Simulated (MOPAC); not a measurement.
# C2H7BO (SMILES CCBO) at AM1

Aim: the adiabatic ionisation energy of C2H7BO at AM1, from 2 runs. 

Program for the calculation: MOPAC 23.2.5.

1 further run of the same task is left out (it didn't finish).

### Step 1. The molecule

C2H7BO: 11 atoms, total charge 0, spin state singlet. As SMILES, `CCBO`. All atoms were displaced at random from a relaxed shape. The run starts from this shape.

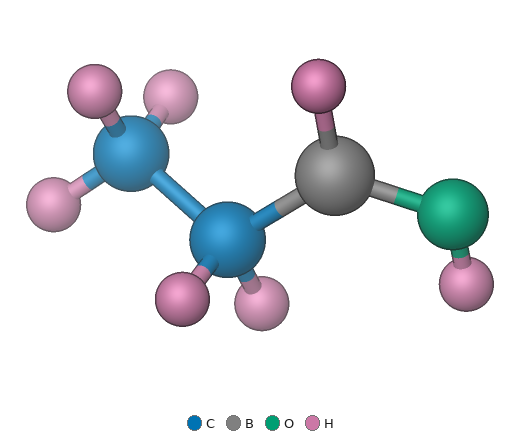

The structure, seen from a chosen angle (carbon blue, boron grey, oxygen teal, hydrogen pink).

### Step 2. A geometry optimisation at AM1

Contents of calc.mop:

```
AM1 BONDS GNORM=0.01 SINGLET CYCLES=300 DISP PRECISE AUX(PRECISION=6) T=10M THREADS=1
AM1 optimise

C -0.561428 1 1.323509 1 0.193820 1
C -0.130513 1 -0.123023 1 0.485823 1
B 0.851615 1 -0.751022 1 -0.533680 1
O 0.774906 1 -2.034597 1 -0.953103 1
H -1.119872 1 1.392183 1 -0.733458 1
H -1.191136 1 1.738563 1 0.996200 1
H 0.315098 1 1.963144 1 0.083543 1
H -1.031316 1 -0.751435 1 0.619342 1
H 0.360189 1 -0.153563 1 1.456834 1
H 1.771603 1 -0.118212 1 -1.012734 1
H 0.034924 1 -2.532959 1 -0.589297 1
```

Started as:

```console
$ mopac calc.mop
```

calc.out:

```text
MOPAC v23.2.5
AM1 CALCULATION RESULTS
[...]
 *  GNORM      - EXIT WHEN GRADIENT NORM DROPS BELOW 0.010
[...]
           Empirical Formula: C2 H7 O B  =    11 atoms
      MOLECULAR POINT GROUP   :   C1
[...]
 CYCLE:     1 TIME:   0.000 TIME LEFT: 10.00M  GRAD.:    79.514 HEAT: -90.56037
[...]
 CYCLE:    72 TIME:   0.008 TIME LEFT: 10.00M  GRAD.:     0.032 HEAT: -94.29441
[...]
     SCF FIELD WAS ACHIEVED
[...]
                              SUM =        -94.29441 KCAL/MOL = FINAL HEAT OF FORMATION
          TOTAL ENERGY            =       -744.41607 EV
          ELECTRONIC ENERGY       =      -2230.20229 EV
          CORE-CORE REPULSION     =       1485.78622 EV
          COSMO AREA              =        105.58 SQUARE ANGSTROMS
          COSMO VOLUME            =         89.37 CUBIC ANGSTROMS
          GRADIENT NORM           =          0.03198          =       0.00964 PER ATOM
          IONIZATION POTENTIAL    =         10.764497 EV
          HOMO LUMO ENERGIES (EV) =        -10.764  2.347
          NO. OF FILLED LEVELS    =         12
          MOLECULAR WEIGHT        =         57.8867         POINT GROUP:  C1
[...]
                             CARTESIAN COORDINATES
   1    C       -0.505296571     1.320569735     0.228779742
   2    C       -0.204001357    -0.135033924     0.436076893
   3    B        0.776480216    -0.724211492    -0.613981597
   4    O        0.846064295    -2.034410485    -0.866246041
   5    H       -1.046293497     1.480073372    -0.735508726
   6    H       -1.146487830     1.708527397     1.057547930
   7    H        0.437332008     1.919877757     0.203158605
   8    H       -1.141364780    -0.739970006     0.421201394
   9    H        0.311749745    -0.299246721     1.414013139
  10    H        1.546779895    -0.067407456    -1.244413554
  11    H        0.200244129    -2.501070173    -0.327598773
           Empirical Formula: C2 H7 O B  =    11 atoms
[...]
              NET ATOMIC CHARGES AND DIPOLE CONTRIBUTIONS
  ATOM NO.   TYPE          CHARGE      No. of ELECS.   s-Pop       p-Pop
    1          C          -0.188618        4.1886     1.21850     2.97012
    2          C          -0.284085        4.2841     1.23218     3.05190
    3          B           0.160351        2.8396     1.20264     1.63701
    4          O          -0.283719        6.2837     1.83887     4.44485
    5          H           0.071189        0.9288     0.92881
    6          H           0.068096        0.9319     0.93190
    7          H           0.075233        0.9248     0.92477
    8          H           0.076953        0.9230     0.92305
    9          H           0.091976        0.9080     0.90802
   10          H           0.003861        0.9961     0.99614
   11          H           0.208764        0.7912     0.79124
 DIPOLE           X         Y         Z       TOTAL
 POINT-CHG.    -0.448     0.046     0.502     0.674
 HYBRID        -0.611    -0.151     0.616     0.881
 SUM           -1.059    -0.104     1.118     1.543
[...]
 * JOB ENDED NORMALLY *
[...]
```

Wall time 0.18 s (1 thread of AMD EPYC 9R45 (Zen 5), shared host).

The path in brief:

```tsv
step	energy from the first frame kept (eV)	largest force (eV/Å)
0	0.0000	1.7045
3	-0.1353	0.6296
6	-0.1502	0.3791
9	-0.1571	0.2758
12	-0.1595	0.0397
15	-0.1599	0.0308
18	-0.1601	0.0117
21	-0.1602	0.0144
24	-0.1602	0.0104
27	-0.1603	0.0093
30	-0.1606	0.0591
33	-0.1611	0.0520
36	-0.1615	0.0199
39	-0.1616	0.0064
42	-0.1616	0.0106
45	-0.1616	0.0048
48	-0.1616	0.0089
51	-0.1617	0.0495
54	-0.1619	0.0132
57	-0.1619	0.0015
60	-0.1619	0.0010
63	-0.1619	0.0005
66	-0.1619	0.0018
69	-0.1619	0.0047
71	-0.1619	0.0008
```

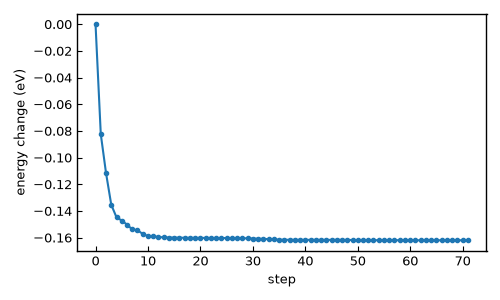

Energy along the run.

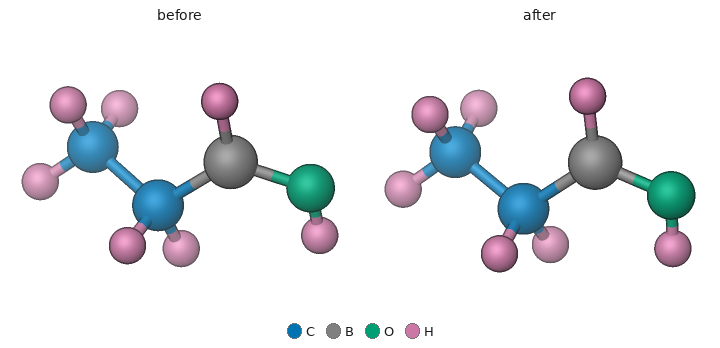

Before and after, at one scale.

After the run. Bond lengths: C1–C2 1.501 Å, C2–B3 1.553 Å, B3–O4 1.336 Å, C1–H5 1.117 Å, C1–H6 1.117 Å, C1–H7 1.117 Å, C2–H8 1.116 Å, C2–H9 1.118 Å, B3–H10 1.193 Å, O4–H11 0.962 Å. Some angles: C1–C2–B3 113.7°, C2–B3–O4 122.2°, C1–C2–H8 110.8°, C1–C2–H9 110.9°, B3–C2–H8 108.4°, B3–C2–H9 104.2°, C2–C1–H5 110.8°, C2–C1–H6 110.5°, C2–C1–H7 110.7°, C2–B3–H10 123.8°.

### Step 3. The doublet cation: a structure relaxation at AM1

Contents of mol.mop:

```
AM1 DISP DOUBLET GNORM=0.05 CHARGE=1 CYCLES=300 THREADS=1 AUX(PRECISION=6)
optimise of C2H7BO

C -0.505297 1 1.320570 1 0.228780 1
C -0.204001 1 -0.135034 1 0.436077 1
B 0.776480 1 -0.724211 1 -0.613982 1
O 0.846064 1 -2.034410 1 -0.866246 1
H -1.046293 1 1.480073 1 -0.735509 1
H -1.146488 1 1.708527 1 1.057548 1
H 0.437332 1 1.919878 1 0.203159 1
H -1.141365 1 -0.739970 1 0.421201 1
H 0.311750 1 -0.299247 1 1.414013 1
H 1.546780 1 -0.067407 1 -1.244414 1
H 0.200244 1 -2.501070 1 -0.327599 1
```

Started as:

```console
$ mopac mol.mop
```

mol.out, shortened:

```text
MOPAC v23.2.5
AM1 CALCULATION RESULTS
[...]
 *  GNORM      - EXIT WHEN GRADIENT NORM DROPS BELOW 0.050
[...]
           Empirical Formula: C2 H7 O B  =    11 atoms
      MOLECULAR POINT GROUP   :   C1
[...]
 CYCLE:     1 TIME:   0.008 TIME LEFT:  2.00D  GRAD.:   178.449 HEAT:  146.8077
[...]
 CYCLE:    68 TIME:   0.000 TIME LEFT:  2.00D  GRAD.:     0.043 HEAT:  132.8810
[...]
     SCF FIELD WAS ACHIEVED
[...]
                              SUM =        132.88103 KCAL/MOL = FINAL HEAT OF FORMATION
          TOTAL ENERGY            =       -734.56481 EV
          ELECTRONIC ENERGY       =      -2208.12325 EV
          CORE-CORE REPULSION     =       1473.55844 EV
          COSMO AREA              =        106.81 SQUARE ANGSTROMS
          COSMO VOLUME            =         90.62 CUBIC ANGSTROMS
          GRADIENT NORM           =          0.04316          =       0.01301 PER ATOM
          IONIZATION POTENTIAL    =         16.324426 EV
          ALPHA SOMO LUMO (EV)    =        -16.324 -4.694
          BETA  SOMO LUMO (EV)    =        -17.446 -8.669
          NO. OF ALPHA ELECTRONS  =         12
          NO. OF BETA  ELECTRONS  =         11
          MOLECULAR WEIGHT        =         57.8867         POINT GROUP:  Cs
[...]
                             CARTESIAN COORDINATES
[...]
              NET ATOMIC CHARGES AND DIPOLE CONTRIBUTIONS
  ATOM NO.   TYPE          CHARGE      No. of ELECS.   s-Pop       p-Pop
    1          C          -0.257880        4.2579     1.22487     3.03301
    2          C          -0.159447        4.1594     1.27607     2.88338
    3          B           0.304920        2.6951     1.24978     1.44530
    4          O          -0.224760        6.2248     1.80354     4.42122
    5          H           0.139040        0.8610     0.86096
    6          H           0.177271        0.8227     0.82273
    7          H           0.138956        0.8610     0.86104
    8          H           0.174947        0.8251     0.82505
    9          H           0.174984        0.8250     0.82502
   10          H           0.207131        0.7929     0.79287
   11          H           0.324839        0.6752     0.67516
 DIPOLE           X         Y         Z       TOTAL
 POINT-CHG.    -0.366     0.240     0.410     0.600
 HYBRID        -0.456    -0.515     0.683     0.969
 SUM           -0.822    -0.275     1.094     1.395
[...]
                    (S**2)  =    0.760358
[...]
 * JOB ENDED NORMALLY *
[...]
```

Wall time 0.18 s (1 thread of AMD EPYC 9R45 (Zen 5), shared host).

Step by step:

```tsv
step	energy from the first frame kept (eV)	largest force (eV/Å)
0	0.0000	5.1713
3	-0.3748	2.0152
6	-0.5020	0.7737
9	-0.5470	0.7770
12	-0.5687	0.1463
15	-0.5786	0.2057
18	-0.5825	0.0628
21	-0.5840	0.0595
24	-0.5886	0.0989
27	-0.5922	0.1069
30	-0.5973	0.0926
33	-0.6004	0.0649
36	-0.6017	0.0885
39	-0.6028	0.1291
42	-0.6034	0.0424
45	-0.6035	0.0198
48	-0.6036	0.0084
51	-0.6037	0.0112
54	-0.6039	0.0128
57	-0.6039	0.0061
60	-0.6039	0.0034
63	-0.6039	0.0046
66	-0.6039	0.0010
67	-0.6039	0.0010
```

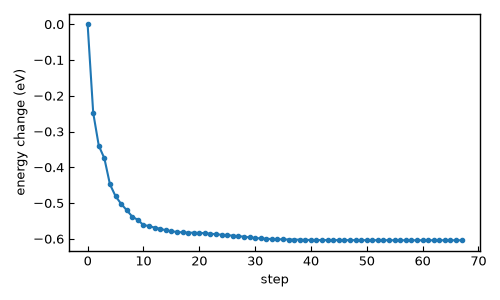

Energy along the run.

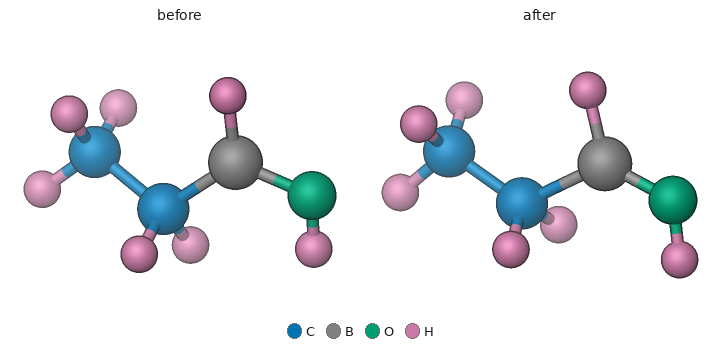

Before and after, at one scale.

After the run. Bond lengths: C1–C2 1.465 Å, C2–B3 1.637 Å, B3–O4 1.281 Å, C1–H5 1.121 Å, C1–H6 1.133 Å, C1–H7 1.121 Å, C2–H8 1.124 Å, C2–H9 1.124 Å, B3–H10 1.213 Å, O4–H11 0.970 Å. Some angles: C1–C2–B3 121.4°, C2–B3–O4 129.2°, C1–C2–H8 114.2°, C1–C2–H9 114.2°, B3–C2–H8 92.9°, B3–C2–H9 92.9°, C2–C1–H5 112.6°, C2–C1–H6 108.3°, C2–C1–H7 112.6°, C2–B3–H10 104.3°.

### Step 4. Outcome

At AM1:

| quantity | value |
| --- | --- |
| run 1, AM1: total energy at the end | -27.35679 Eh |
| run 1, AM1: dipole moment | 1.54 D |
| run 1, AM1: HOMO energy | -10.76 eV |
| run 1, AM1: LUMO energy | 2.35 eV |
| run 1, AM1: HOMO–LUMO gap | 13.11 eV |
| run 1, AM1: heat of formation | -94.3 kcal/mol |
| doublet cation: total energy at the end | -26.99476 Eh |
| doublet cation: HOMO energy (over α and β) | -16.32 eV |
| doublet cation: LUMO energy (over α and β) | -8.67 eV |
| doublet cation: heat of formation | 132.9 kcal/mol |
| doublet cation: ⟨S²⟩ | 0.760 |
| adiabatic ionisation energy (to the doublet cation, no zero-point term) | 9.851 eV |

The adiabatic ionisation energy (to the doublet cation, no zero-point term) is 9.85 eV (951 kJ/mol). The optimisation (run 1, AM1) took 71 steps and changed the energy by -0.162 eV. The optimisation (doublet cation) took 67 steps and changed the energy by -0.604 eV.
